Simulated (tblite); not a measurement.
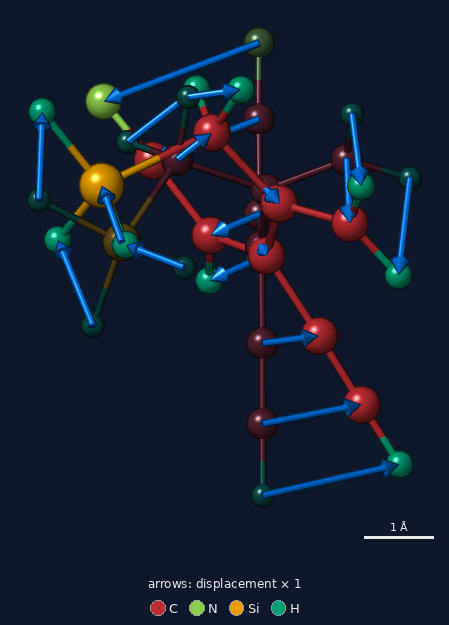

A relaxation of C₈H₉NSi. The starting structure is drawn faded, the final one solid; blue arrows show the displacements, at their true length. The two geometries are superimposed by the best rigid fit.

The picture is a ball-and-stick view, seen from a free direction.

Theory: GFN2-xTB geometry optimisation, gas phase in tblite 0.8.0. 

**What happened in the run?**

The energy falls by 22.1 kJ/mol in 199 geometry steps. The largest move after the best rigid fit is that of the N atom, 2.51 Å. By element the largest moves are N 2.51 Å, H 2.21 Å, C 1.76 Å, Si 1.05 Å. Near-neighbour distances that change, for instance: C–Si 1.879 → 1.915 Å, C–C 1.433 → 1.398 Å, C–C 1.518 → 1.489 Å, C–C 1.328 → 1.356 Å. Bond angles that change, for instance: C–C–Si 116.7° → 111.5°, C–C–C 123.9° → 128.8°, C–C–N 179.0° → 174.5°. Among other motions, groups turn about C–C by about 80°. Cost: 3 s on 1 thread of Arm Neoverse N1, with other jobs on the host.
